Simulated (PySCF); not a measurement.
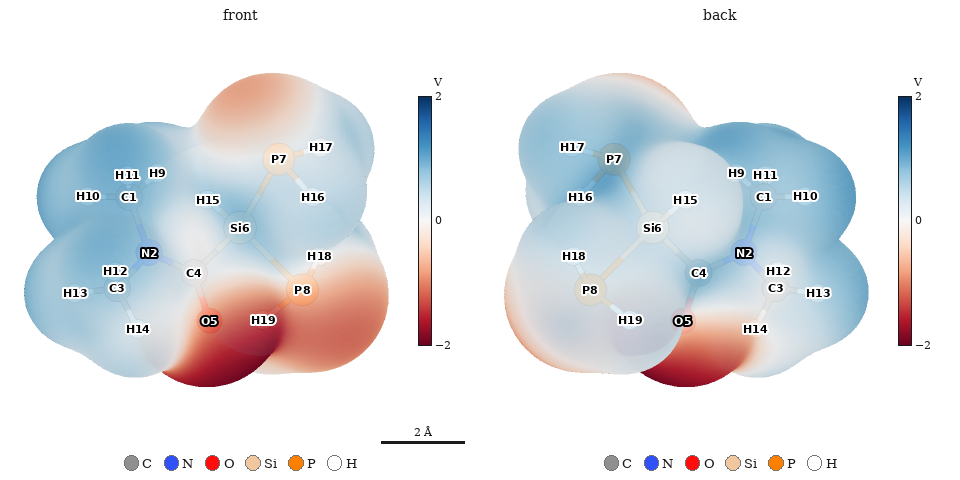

*C$_{3}$H$_{11}$NOP$_{2}$Si (SMILES CN(C)C(=O)[SiH](P)P). The molecular electrostatic potential painted on the density surface at 0.002 e/bohr³, seen from the front and from behind; the colour scale runs from red (negative) to blue (positive).*

Geometry: PBE0-D3(BJ)/def2-SVP.

All numbers below come from PySCF 2.14.0, PBE0/pcSseg-1, SCF density, gas phase, non-relativistic.

```csv
atom,x (Å),y (Å),z (Å)
C,-1.5875,0.3866,-1.1307
N,-1.3862,-0.1815,0.1740
C,-2.5679,-0.4872,0.9435
C,-0.1613,-0.4796,0.6867
O,-0.0068,-0.9973,1.7840
Si,1.4805,-0.0769,-0.2618
P,1.6599,2.1711,-0.5201
P,3.0142,-0.9053,1.1638
H,-0.6261,0.5936,-1.6192
H,-2.1588,-0.2992,-1.7805
H,-2.1404,1.3392,-1.0672
H,-3.1694,0.4219,1.1116
H,-3.1980,-1.2271,0.4206
H,-2.2496,-0.9001,1.9084
H,1.5010,-0.6667,-1.6400
H,1.8476,2.3884,0.8795
H,3.0614,2.1286,-0.7988
H,4.0376,-0.9421,0.1611
H,2.6191,-2.2600,0.9449
```

Which sites attract a positive test charge, and which a negative one?

A positive charge is drawn to the negative regions and a negative charge to the positive ones. The most negative region (about −1.9 V) lies over O5, the most positive (about +1.0 V) over Si6, H9, H10 and H11. O5 is a likely acceptor of a hydrogen bond.

The PBE0/pcSseg-1 NMR shielding run behind this (19 atoms in its input) took 47 s on one thread of Arm Neoverse V2, with a peak memory of 0.99 GiB. The host was shared with other jobs, which can slow a run.
